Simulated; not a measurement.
# HfBr4: from a guess to a relaxed structure, part 2 of 3

Aim: relax a trial structure of HfBr4 and see where it ends.

DFT PBE, scalar-relativistic, plane waves, PAW. The steps go on from the part before.

**3. Rough relaxation on the coarse mesh**

input.yaml reads:

```yaml
crystal:
  lattice:
    - [5.27089739, 0.0, 0.0]
    - [0.0, 5.27089739, 0.0]
    - [0.0, 0.0, 5.27089739]
  atoms:
    - { symbol: Hf, position: [0.0, 0.0, 0.0] }
    - { symbol: Br, position: [0.5, 0.5, 0.5] }
    - { symbol: Br, position: [0.0, 0.5, 0.5] }
    - { symbol: Br, position: [0.5, 0.0, 0.5] }
    - { symbol: Br, position: [0.5, 0.5, 0.0] }
basis:
  ecutwfc: 420
kpoints:
  mp_grid: { grid: [4, 4, 4] }
hamiltonian:
  xc: pbe
scf:
  occupations: { method: gaussian, width: 0.1 }
  lower_state_search: "off"
output:
  forces: true
  stress: true
  eigenvalues: true
relax:
  adjacent_minimum: "off"
  f_tol: 0.04
  max_steps: 70
  cell: { stress_tol: 0.4 }
```

Command:

```sh
> dft run input.yaml --threads 1 --pin off --max-ram 2048MiB --backend cpu --events-out ev --progress --plain --runs-dir out
```

Standard output:

```text
Warning: RAYON_NUM_THREADS=1 ignored (pool sized by the plan → 1); use --threads N
Engine: dft, x86_64-unknown-linux-gnu
Pseudopotentials: kind: paw
Pseudopotential: Hf, paw, valence charge 26, recommended cutoff 420 eV (normal), Hf.paw
Pseudopotential: Br, paw, valence charge 7, recommended cutoff 420 eV (normal), Br.paw
Functional definition: PBE
  parameter kappa = 0.804
  parameter beta = 0.06672455060314922
  exchange = pbe_x(kappa = kappa, mu = beta*pi^2/3)
  correlation = pbe_c(beta = beta)
Crystal: 5 atoms, lattice volume = 146.438 Å³
Basis set: ecut = 420 eV, 2897 PW (Γ), exchange–correlation on 72×72×72 points (8 copies of the dense FFT grid, shifted against one another)
Bands: 33, of which v1, the nominal top of the filled ones, is band 27 counted from 1 (26 counted from 0)
Symmetry: 48 space group operations
Space group: Pm-3m (ITA 221), of the structure as read, at distance tolerance 5.3e-5 Å
k-points: 10 of 64
Non-local potential: Hf, projectors of the file, l = 0: 3, l = 1: 2, l = 2: 2, l = 3: 3
Non-local potential: Br, projectors of the file, l = 0: 2, l = 1: 2, l = 2: 2
PAW form: soft (Blöchl's): semilocal exchange-correlation on the pseudo side does not see the compensation charge
PAW one-centre angular grid: Hf, 590 points (default); XC on 64 Gauss nodes
PAW one-centre angular grid: Br, 110 points (default); XC on 64 Gauss nodes
Initial density: superposition of atomic densities (neutral atoms: chi_scale 0, normalization atom), corrected by the library's trained network
Initial wavefunctions: pseudopotential atomic-orbital guess
Functional: x = pbe(κ = 0.804, μ = 0.2195149727645171), c = pbe(β = 0.06672455060314922)
SCF iter   1: F=—  HF=-26849.230250 eV  |F-HF|=—  |Δ(HF+E_count)|=         —  Δρ=2.56e-2  dr2=4.22e0  ethr=1.77e-3  ⟨swp⟩=6.2  Hψ=1301  notcnv=0
preconditioner: auto → Resta (q_TF=auto, 2.310 Å⁻¹)  ε∞=5.4  [insulator: Δε(μ)=0.188 eV  Ē_g=9.897 eV  σ=0.100 eV  W_gap=0.52  n_scr=26 (ndim 8)  ℏωp=20.8 eV  f_vac=0.000  D(μ)=0.98/eV (n_scr^D=0)  ε∞_Penn≈5.4]
SCF iter   2: F=—  HF=-26848.857008 eV  |F-HF|=—  |Δ(HF+E_count)|=   3.73e-1  Δρ=1.28e-2  dr2=9.37e-1  ethr=1.77e-3  ⟨swp⟩=2.1  Hψ=469  notcnv=0  defer=6
preconditioner: auto → Kerker (q_TF=auto, 2.310 Å⁻¹)  [metal: Δε(μ)=0.013 eV  Ē_g=9.723 eV  σ=0.100 eV  W_gap=0.07  n_scr=26 (ndim 8)  ℏωp=20.8 eV  f_vac=0.000  D(μ)=13.75/eV (n_scr^D=170)]
SCF iter   3: F=—  HF=-26848.858505 eV  |F-HF|=—  |Δ(HF+E_count)|=   1.50e-3  Δρ=1.04e-2  dr2=7.02e-1  ethr=1.73e-3  ⟨swp⟩=1.0  Hψ=324  notcnv=0  defer=6
SCF iter   4: F=—  HF=-26848.876308 eV  |F-HF|=—  |Δ(HF+E_count)|=   1.78e-2  Δρ=1.68e-2  dr2=1.77e0  ethr=1.30e-3  ⟨swp⟩=1.1  Hψ=359  notcnv=0  defer=5  recentre
SCF iter   5: F=—  HF=-26848.842580 eV  |F-HF|=—  |Δ(HF+E_count)|=   3.37e-2  Δρ=7.34e-3  dr2=3.46e-1  ethr=1.30e-3  ⟨swp⟩=1.0  Hψ=358  notcnv=0  defer=4
SCF iter   6: F=—  HF=-26848.834323 eV  |F-HF|=—  |Δ(HF+E_count)|=   8.26e-3  Δρ=4.92e-3  dr2=1.53e-1  ethr=6.40e-4  ⟨swp⟩=1.2  Hψ=372  notcnv=0  defer=3
SCF iter   7: F=—  HF=-26848.834984 eV  |F-HF|=—  |Δ(HF+E_count)|=   6.61e-4  Δρ=5.25e-3  dr2=1.76e-1  ethr=2.84e-4  ⟨swp⟩=1.2  Hψ=337  notcnv=0  defer=3
SCF iter   8: F=—  HF=-26848.830021 eV  |F-HF|=—  |Δ(HF+E_count)|=   4.96e-3  Δρ=5.45e-4  dr2=1.86e-3  ethr=2.84e-4  ⟨swp⟩=1.0  Hψ=327  notcnv=0  defer=3
SCF iter   9: F=—  HF=-26848.829965 eV  |F-HF|=—  |Δ(HF+E_count)|=   5.62e-5  Δρ=2.15e-4  dr2=2.80e-4  ethr=3.44e-6  ⟨swp⟩=1.6  Hψ=339  notcnv=0  defer=3
SCF iter  10: F=—  HF=-26848.829964 eV  |F-HF|=—  |Δ(HF+E_count)|=   1.16e-6  Δρ=4.58e-5  dr2=1.34e-5  ethr=5.18e-7  ⟨swp⟩=1.3  Hψ=330  notcnv=0  defer=3
SCF iter  11: F=—  HF=-26848.829973 eV  |F-HF|=—  |Δ(HF+E_count)|=   9.17e-6  Δρ=6.51e-6  dr2=1.82e-7  ethr=2.48e-8  ⟨swp⟩=1.5  Hψ=335  notcnv=0  defer=3
SCF iter  12: F=-26848.829973 eV  HF=-26848.829973 eV  |F-HF|=5.52e-8  |Δ(HF+E_count)|=   8.78e-8  Δρ=3.37e-6  dr2=4.45e-8  ethr=1.85e-10  ⟨swp⟩=6.1  Hψ=1345  notcnv=0
SCF 1 converged in 12 iterations: F = -26848.829973 eV  dr2 = 4.45e-8
relax step   1: F+E_penalty+E_count = -26848.82997306 eV  Δ(F+E_penalty+E_count) = +0.000e0 eV  max|allowed force component| = 5.448e-29 eV/Å  Δτ_max = 0.0000 Å  P = +5.431 GPa  Ω = 146.438 Å³  (12 SCF iters, dr2 threshold 1.00e-7 eV, accepted)
Crystal: 5 atoms, lattice volume = 166.341 Å³
Basis set: ecut = 420 eV, 3239 PW (Γ), exchange–correlation on 72×72×72 points (8 copies of the dense FFT grid, shifted against one another)
Initial density: handed on by an earlier stage of this run
Initial wavefunctions: those handed on with the density
SCF iter   1: F=—  HF=-26850.069855 eV  |F-HF|=—  |Δ(HF+E_count)|=         —  Δρ=2.77e-2  dr2=6.11e0  ethr=3.10e-3  ⟨swp⟩=6.4  Hψ=1444  notcnv=0
preconditioner: auto → Resta (q_TF=auto, 2.262 Å⁻¹)  ε∞=5.2  [insulator: Δε(μ)=0.182 eV  Ē_g=9.551 eV  σ=0.100 eV  W_gap=0.61  n_scr=26 (ndim 8)  ℏωp=19.5 eV  f_vac=0.006  D(μ)=0.68/eV (n_scr^D=0)  ε∞_Penn≈5.2]
SCF iter   2: F=—  HF=-26850.700529 eV  |F-HF|=—  |Δ(HF+E_count)|=   6.31e-1  Δρ=6.28e-2  dr2=2.78e1  ethr=3.10e-3  ⟨swp⟩=2.6  Hψ=708  notcnv=0  defer=13  recentre
preconditioner: auto → Kerker (q_TF=auto, 2.262 Å⁻¹)  [metal: Δε(μ)=0.029 eV  Ē_g=9.297 eV  σ=0.100 eV  W_gap=0.16  n_scr=26 (ndim 8)  ℏωp=19.5 eV  f_vac=0.005  D(μ)=20.72/eV (n_scr^D=304)]
SCF iter   3: F=—  HF=-26849.453412 eV  |F-HF|=—  |Δ(HF+E_count)|=    1.25e0  Δρ=2.06e-2  dr2=3.46e0  ethr=3.10e-3  ⟨swp⟩=2.2  Hψ=501  notcnv=0  defer=3
SCF iter   4: F=—  HF=-26849.256910 eV  |F-HF|=—  |Δ(HF+E_count)|=   1.97e-1  Δρ=1.94e-2  dr2=2.65e0  ethr=3.10e-3  ⟨swp⟩=1.9  Hψ=434  notcnv=0
SCF iter   5: F=—  HF=-26849.220319 eV  |F-HF|=—  |Δ(HF+E_count)|=   3.66e-2  Δρ=1.23e-2  dr2=1.07e0  ethr=3.10e-3  ⟨swp⟩=1.0  Hψ=326  notcnv=0
SCF iter   6: F=—  HF=-26849.258098 eV  |F-HF|=—  |Δ(HF+E_count)|=   3.78e-2  Δρ=1.31e-2  dr2=1.32e0  ethr=1.98e-3  ⟨swp⟩=1.0  Hψ=326  notcnv=0
SCF iter   7: F=—  HF=-26849.215630 eV  |F-HF|=—  |Δ(HF+E_count)|=   4.25e-2  Δρ=8.08e-3  dr2=5.04e-1  ethr=1.98e-3  ⟨swp⟩=1.0  Hψ=391  notcnv=0
SCF iter   8: F=—  HF=-26849.198299 eV  |F-HF|=—  |Δ(HF+E_count)|=   1.73e-2  Δρ=2.80e-3  dr2=5.85e-2  ethr=9.33e-4  ⟨swp⟩=1.0  Hψ=326  notcnv=0  defer=3
SCF iter   9: F=—  HF=-26849.195036 eV  |F-HF|=—  |Δ(HF+E_count)|=   3.26e-3  Δρ=6.98e-4  dr2=1.67e-3  ethr=1.08e-4  ⟨swp⟩=1.9  Hψ=386  notcnv=0  defer=3
SCF iter  10: F=—  HF=-26849.194974 eV  |F-HF|=—  |Δ(HF+E_count)|=   6.20e-5  Δρ=9.27e-4  dr2=6.15e-3  ethr=3.09e-6  ⟨swp⟩=2.5  Hψ=571  notcnv=0  defer=3
SCF iter  11: F=—  HF=-26849.194851 eV  |F-HF|=—  |Δ(HF+E_count)|=   1.23e-4  Δρ=3.49e-4  dr2=9.11e-4  ethr=3.09e-6  ⟨swp⟩=1.0  Hψ=326  notcnv=0  defer=3
SCF iter  12: F=—  HF=-26849.194828 eV  |F-HF|=—  |Δ(HF+E_count)|=   2.25e-5  Δρ=3.61e-5  dr2=8.00e-6  ethr=1.69e-6  ⟨swp⟩=1.0  Hψ=326  notcnv=0  defer=3
SCF iter  13: F=—  HF=-26849.194953 eV  |F-HF|=—  |Δ(HF+E_count)|=   1.25e-4  Δρ=6.17e-6  dr2=9.58e-8  ethr=9.26e-10  ⟨swp⟩=5.4  Hψ=1598  notcnv=0
SCF iter  14: F=—  HF=-26849.194952 eV  |F-HF|=—  |Δ(HF+E_count)|=   6.24e-7  Δρ=9.79e-6  dr2=7.26e-7  ethr=1.77e-10  ⟨swp⟩=4.0  Hψ=1175  notcnv=0
SCF iter  15: F=-26849.194952 eV  HF=-26849.194952 eV  |F-HF|=9.91e-8  |Δ(HF+E_count)|=   3.21e-7  Δρ=2.84e-6  dr2=6.69e-8  ethr=1.77e-10  ⟨swp⟩=2.6  Hψ=1243  notcnv=0
SCF 2 converged in 15 iterations: F = -26849.194952 eV  dr2 = 6.69e-8
relax step   2: F+E_penalty+E_count = -26849.19495179 eV  Δ(F+E_penalty+E_count) = -3.650e-1 eV  max|allowed force component| = 1.620e-29 eV/Å  Δτ_max = 0.0000 Å  P = +0.977 GPa  Ω = 166.341 Å³  energy of the carried Pulay correction = -1.900e-3 eV  (15 SCF iters, dr2 threshold 5.00e-7 eV, accepted)
Crystal: 5 atoms, lattice volume = 171.444 Å³
Basis set: ecut = 420 eV, 3407 PW (Γ), exchange–correlation on 72×72×72 points (8 copies of the dense FFT grid, shifted against one another)
SCF iter   1: F=—  HF=-26849.293637 eV  |F-HF|=—  |Δ(HF+E_count)|=         —  Δρ=1.48e-2  dr2=1.79e0  ethr=3.10e-3  ⟨swp⟩=6.9  Hψ=1057  notcnv=0
preconditioner: auto → LDOS  [insulator: Δε(μ)=0.106 eV  Ē_g=9.189 eV  σ=0.100 eV  W_gap=0.50  n_scr=26 (ndim 8)  ℏωp=19.2 eV  f_vac=0.010  D(μ)=5.27/eV (n_scr^D=32)  ε∞_Penn≈5.4  β→1.0]
SCF iter   2: F=—  HF=-26849.632897 eV  |F-HF|=—  |Δ(HF+E_count)|=   3.39e-1  Δρ=4.73e-2  dr2=1.68e1  ethr=3.10e-3  ⟨swp⟩=2.0  Hψ=456  notcnv=0  defer=2  recentre
SCF iter   3: F=—  HF=-26849.228276 eV  |F-HF|=—  |Δ(HF+E_count)|=   4.05e-1  Δρ=7.17e-3  dr2=4.05e-1  ethr=3.10e-3  ⟨swp⟩=1.9  Hψ=356  notcnv=0
SCF iter   4: F=—  HF=-26849.217875 eV  |F-HF|=—  |Δ(HF+E_count)|=   1.04e-2  Δρ=3.14e-3  dr2=7.31e-2  ethr=7.50e-4  ⟨swp⟩=1.0  Hψ=402  notcnv=0
SCF iter   5: F=—  HF=-26849.213370 eV  |F-HF|=—  |Δ(HF+E_count)|=   4.50e-3  Δρ=9.87e-4  dr2=2.80e-3  ethr=1.35e-4  ⟨swp⟩=1.9  Hψ=393  notcnv=0
SCF iter   6: F=—  HF=-26849.215248 eV  |F-HF|=—  |Δ(HF+E_count)|=   1.88e-3  Δρ=2.91e-3  dr2=6.76e-2  ethr=5.19e-6  ⟨swp⟩=1.3  Hψ=341  notcnv=0
SCF iter   7: F=—  HF=-26849.213603 eV  |F-HF|=—  |Δ(HF+E_count)|=   1.64e-3  Δρ=4.67e-4  dr2=8.98e-4  ethr=5.19e-6  ⟨swp⟩=1.9  Hψ=350  notcnv=0
SCF iter   8: F=—  HF=-26849.213519 eV  |F-HF|=—  |Δ(HF+E_count)|=   8.40e-5  Δρ=3.56e-4  dr2=3.38e-4  ethr=1.66e-6  ⟨swp⟩=1.5  Hψ=393  notcnv=0
SCF iter   9: F=—  HF=-26849.213674 eV  |F-HF|=—  |Δ(HF+E_count)|=   1.54e-4  Δρ=2.12e-4  dr2=2.93e-4  ethr=6.25e-7  ⟨swp⟩=1.0  Hψ=330  notcnv=0
SCF iter  10: F=—  HF=-26849.213666 eV  |F-HF|=—  |Δ(HF+E_count)|=   7.39e-6  Δρ=4.52e-5  dr2=9.15e-6  ethr=5.42e-7  ⟨swp⟩=1.0  Hψ=330  notcnv=0
SCF iter  11: F=—  HF=-26849.213665 eV  |F-HF|=—  |Δ(HF+E_count)|=   8.51e-7  Δρ=1.61e-5  dr2=8.54e-7  ethr=1.69e-8  ⟨swp⟩=1.7  Hψ=398  notcnv=0
SCF iter  12: F=—  HF=-26849.213665 eV  |F-HF|=—  |Δ(HF+E_count)|=   9.77e-8  Δρ=1.14e-5  dr2=7.05e-7  ethr=9.26e-10  ⟨swp⟩=4.5  Hψ=1218  notcnv=0
SCF iter  13: F=-26849.213665 eV  HF=-26849.213665 eV  |F-HF|=1.68e-7  |Δ(HF+E_count)|=   1.97e-7  Δρ=4.84e-6  dr2=1.63e-7  ethr=9.26e-10  ⟨swp⟩=2.9  Hψ=1316  notcnv=0
SCF 3 converged in 13 iterations: F = -26849.213665 eV  dr2 = 1.63e-7
relax step   3: F+E_penalty+E_count = -26849.21366493 eV  Δ(F+E_penalty+E_count) = -1.871e-2 eV  max|allowed force component| = 1.920e-29 eV/Å  Δτ_max = 0.0000 Å  P = +0.247 GPa  Ω = 171.444 Å³  energy of the carried Pulay correction = -2.348e-3 eV  (13 SCF iters, dr2 threshold 5.00e-7 eV, accepted)
Basis set: ecut = 420 eV, 3407 PW (Γ), exchange–correlation on 80×80×80 points (8 copies of the dense FFT grid, shifted against one another)
Initial wavefunctions: pseudopotential atomic-orbital guess (no wavefunctions were taken with the density)
iter 1 solved again at ethr=3.53e-6 eV; its pass at ethr=3.10e-3 eV (dr2=1.91e-3 eV) is discarded
SCF iter   1: F=—  HF=-26849.215684 eV  |F-HF|=—  |Δ(HF+E_count)|=         —  Δρ=1.53e-4  dr2=5.91e-6  ethr=3.53e-6  ⟨swp⟩=3.1  Hψ=2159  notcnv=0
eigensolver tolerance schedule: the retry pair's looser diagonalisation over-reported the residual by 321.74 of it (diagonalisation noise at 0.58 of the residual, at the tolerance the schedule requests for it); recorded, not acted on — ethr = c·dr2/N_el stays at c = 1.0e-1
preconditioner: auto → Kerker (q_TF=auto, 2.250 Å⁻¹)  [metal: Δε(μ)=0.036 eV  Ē_g=9.132 eV  σ=0.100 eV  W_gap=0.20  n_scr=26 (ndim 8)  ℏωp=19.2 eV  f_vac=0.010  D(μ)=15.83/eV (n_scr^D=202)]
SCF iter   2: F=—  HF=-26849.215605 eV  |F-HF|=—  |Δ(HF+E_count)|=   7.88e-5  Δρ=7.63e-5  dr2=1.41e-6  ethr=1.09e-8  ⟨swp⟩=2.4  Hψ=624  notcnv=0
SCF iter   3: F=—  HF=-26849.215606 eV  |F-HF|=—  |Δ(HF+E_count)|=   7.40e-7  Δρ=3.92e-5  dr2=1.76e-6  ethr=2.61e-9  ⟨swp⟩=2.1  Hψ=564  notcnv=0
SCF iter   4: F=—  HF=-26849.215606 eV  |F-HF|=—  |Δ(HF+E_count)|=   3.70e-7  Δρ=1.67e-5  dr2=5.80e-7  ethr=2.61e-9  ⟨swp⟩=1.3  Hψ=333  notcnv=0
SCF iter   5: F=—  HF=-26849.215606 eV  |F-HF|=—  |Δ(HF+E_count)|=   7.97e-8  Δρ=4.03e-6  dr2=8.19e-8  ethr=1.07e-9  ⟨swp⟩=1.5  Hψ=335  notcnv=0
SCF iter   6: F=—  HF=-26849.215606 eV  |F-HF|=—  |Δ(HF+E_count)|=   1.23e-9  Δρ=1.06e-6  dr2=5.26e-9  ethr=1.52e-10  ⟨swp⟩=1.2  Hψ=334  notcnv=0
SCF iter   7: F=-26849.215606 eV  HF=-26849.215606 eV  |F-HF|=3.64e-11  |Δ(HF+E_count)|=  3.49e-10  Δρ=1.99e-7  dr2=1.19e-10  ethr=5.93e-12  ⟨swp⟩=4.5  Hψ=1084  notcnv=0
SCF 4 converged in 7 iterations: F = -26849.215606 eV  dr2 = 1.19e-10
relax step   4: F+E_penalty+E_count = -26849.21560615 eV  Δ(F+E_penalty+E_count) = -1.941e-3 eV  max|allowed force component| = 1.630e-29 eV/Å  Δτ_max = 0.0000 Å  P = +0.251 GPa  Ω = 171.444 Å³  stress off target by 2.51e-1 GPa  SCF on the basis re-selected at this cell (its energy is not comparable with the rows above)  (7 SCF iters)
basis re-selected at this cell: Δ(F+E_penalty+E_count) = -1.941e-3 eV, ΔP = +0.004 GPa vs the last step (what re-selecting the basis moved, of the pressure what is left beyond the Pulay correction that the steps carried, after the strain that the cell walked since its last selection, with what the two solves' SCF thresholds leave and, on support functions, any second-order correction that the steps lacked; it is no measure of the basis error at this ecutwfc). The dense FFT grid was sized anew with the basis: this SCF ran on 40×40×40 points, the steps before it on 36×36×36, so part of this shift can come from that change (see relax.cell in the input reference). This SCF's stress stands 2.51e-1 GPa from its target on what of the cell is left free (relax.cell.stress_tol is 4.00e-1 GPa) and its largest allowed force component is 1.63e-29 eV/Å (relax.f_tol is 4.00e-2 eV/Å): within both
SCF converged after 7 iterations
Free energy (F): -26849.215606 eV
Harris-Foulkes:  -26849.215606 eV  (|F-HF|=3.64e-11)
Internal energy: -26849.136465 eV  (E = F + TS)
E sigma→0 (E₀):  -26849.176036 eV
Entropy (-TS):   -0.079141 eV (-15.828 meV/atom)
Fermi energy:    5.062680 eV
--- Per-component energies (eV) ---
  E_band       = -460.296210
  E_kinetic    = 940.928722
  E_local      = -8648.036365  (includes V_loc(G=0)·N_el)
  E_nonlocal   = -962.496753
  E_hartree    = 3750.190962
  E_xc         = -1347.070872
  E_vxc        = -665.933717  (∫ρ·V_xc dr)
  E_paw        = -15914.869686  (= ΣΔE_a)
  E_vpaw       = 1374.859523  (= ΣTr[D̂ρ^β])
  E_aug_tail   = -0.000001  (compensation charges beyond the density's cutoff)
  E_ewald      = -4667.782471
  E_smearing   = -0.079141  (= −TS)
  E_closure    = -0.000000  (closes the sum)
  Σ components = -26849.215606   (vs F -26849.215606, Δ=0.00e0)
--- Forces (eV/Å), atoms counted from 1 ---
  atom   1  Hf     0.00000000    -0.00000000     0.00000000
  atom   2  Br    -0.00000000    -0.00000000     0.00000000
  atom   3  Br    -0.00000000    -0.00000000    -0.00000000
  atom   4  Br     0.00000000     0.00000000    -0.00000000
  atom   5  Br    -0.00000000     0.00000000     0.00000000
  max |Σ_I F_I| component: 1.31e-29 eV/Å
--- Stress (GPa, compression-positive) ---
        0.250943      -0.000000       0.000000
       -0.000000       0.250943       0.000000
        0.000000       0.000000       0.250943
  P = ⅓ Tr σ = 0.2509 GPa (2.509 kbar)
--- Band table (eV; the first three rows and the last of 10) ---
  k-point 0: bands = ["-60.2599", "-28.7007", "-28.7007", "-28.7007", "-11.5525", "-10.2235", "-10.2235", "-10.2235", "-10.2194", "-10.2194", "-10.2194", "-10.2140", "-9.5526", "-9.5526", "-8.4867", "-0.9256", "-0.9256", "-0.9256", "2.5662", "2.5662", "2.5662", "2.6526", "2.6526", "2.6526", "3.4157", "4.9144", "4.9144", "5.1009", "5.1009", "5.1009", "6.5696", "6.5696", "6.5696"]
  k-point 1: bands = ["-60.2599", "-28.7008", "-28.7007", "-28.7007", "-11.4511", "-10.2235", "-10.2235", "-10.2235", "-10.2196", "-10.2193", "-10.2193", "-10.2140", "-9.6493", "-9.5500", "-8.6343", "-0.8748", "-0.8748", "-0.1432", "2.0417", "2.4294", "2.4294", "2.4608", "2.5515", "2.5515", "4.3380", "5.0170", "5.1113", "5.1166", "5.1856", "5.3283", "5.3283", "6.5723", "6.5723"]
  k-point 2: bands = ["-60.2599", "-28.7009", "-28.7007", "-28.7007", "-11.3296", "-10.2236", "-10.2235", "-10.2235", "-10.2199", "-10.2193", "-10.2193", "-10.2140", "-9.7855", "-9.5474", "-8.7506", "-0.8206", "-0.8206", "0.9316", "2.2614", "2.2614", "2.3006", "2.4953", "2.4953", "2.5134", "2.6765", "5.0898", "5.1325", "5.4238", "5.4458", "5.5543", "5.5543", "6.5923", "6.5923"]
  k-point 9: bands = ["-60.2599", "-28.7009", "-28.7009", "-28.7009", "-10.6349", "-10.2235", "-10.2235", "-10.2235", "-10.2193", "-10.2193", "-10.2193", "-10.2139", "-9.7726", "-9.7726", "-9.7726", "1.2813", "1.2813", "1.2813", "2.1078", "2.1078", "2.1078", "2.5045", "2.5045", "2.6432", "3.2699", "3.2699", "3.2699", "3.8286", "5.1042", "5.1042", "5.1042", "5.3140", "5.3140"]
--- Relaxed structure (3 steps of the walk, 3 accepted, 1 SCFs on fresh bases) ---
  F+E_penalty+E_count = -26849.21560615 eV   max|allowed force component| = 1.630e-29 eV/Å   (the final SCF, on the basis selected at the relaxed cell)
  cell:  # Å, volume = 171.4441 Å³
    - [5.555300057737102, 4.108650548026103e-33, -2.0543252740130515e-33]
    - [4.622231866529366e-33, 5.555300057737104, -7.7037197775489426e-34]
    - [-1.5407439555097885e-33, -2.5679065925163143e-34, 5.555300057737102]
  atoms:
    - { symbol: Hf, position: [4.482109762936113e-34, -4.482109762935532e-34, -2.0461805439485584e-34] }
    - { symbol: Br, position: [0.49999999999999994, 0.5, 0.49999999999999994] }
    - { symbol: Br, position: [2.0461805439514385e-34, 0.5, 0.49999999999999994] }
    - { symbol: Br, position: [0.49999999999999994, -2.533366387746252e-34, 0.49999999999999994] }
    - { symbol: Br, position: [0.49999999999999994, 0.5, 3.8974867503761204e-35] }
```

It took 11 s on 1 thread of AMD EPYC 7B13 (Zen 3), shared host; peak memory 0.47 GiB.

Relaxation path:

| step | energy from step 1 (eV/cell) | largest force component (eV/Å) | pressure (GPa) | volume (Å³) |
| --- | --- | --- | --- | --- |
| 1 | 0.0000 | 0.0000 | 5.43 | 146.44 |
| 2 | -0.3650 | 0.0000 | 0.98 | 166.34 |
| 3 | -0.3837 | 0.0000 | 0.25 | 171.44 |
| 4 | -0.3856 | 0.0000 | 0.25 | 171.44 |

Step 1 is the start. Step 4 repeats the geometry before it on a plane-wave basis chosen anew for that cell, so its energy need not be comparable with the rows above.

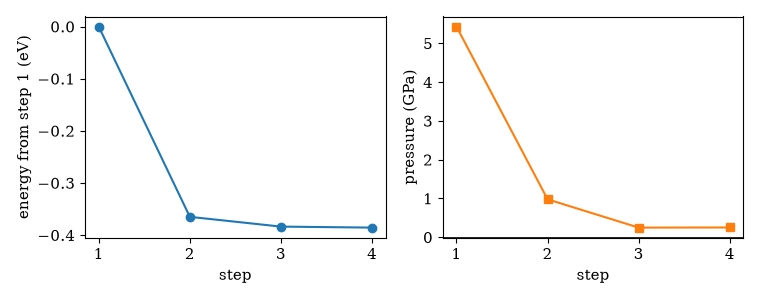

Energy and pressure along the relaxation.

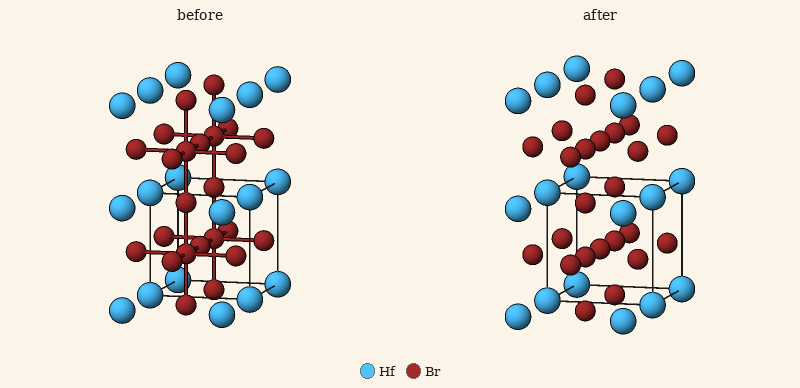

Before and after, at one scale.

|  | before | after | change |
| --- | --- | --- | --- |
| a (Å) | 5.271 | 5.555 | +5.4 % |
| b (Å) | 5.271 | 5.555 | +5.4 % |
| c (Å) | 5.271 | 5.555 | +5.4 % |
| volume (Å³/atom) | 29.29 | 34.29 | +17.1 % |
| shortest distance (Å) | 2.635 | 2.778 | +5.4 % |
| space group (0.01 Å) | Pm-3m | Pm-3m | same |

Forces and stress were held to the start's 48 operations: a distortion of lower symmetry was not tested.

(Part 2 of 3 ends here.)
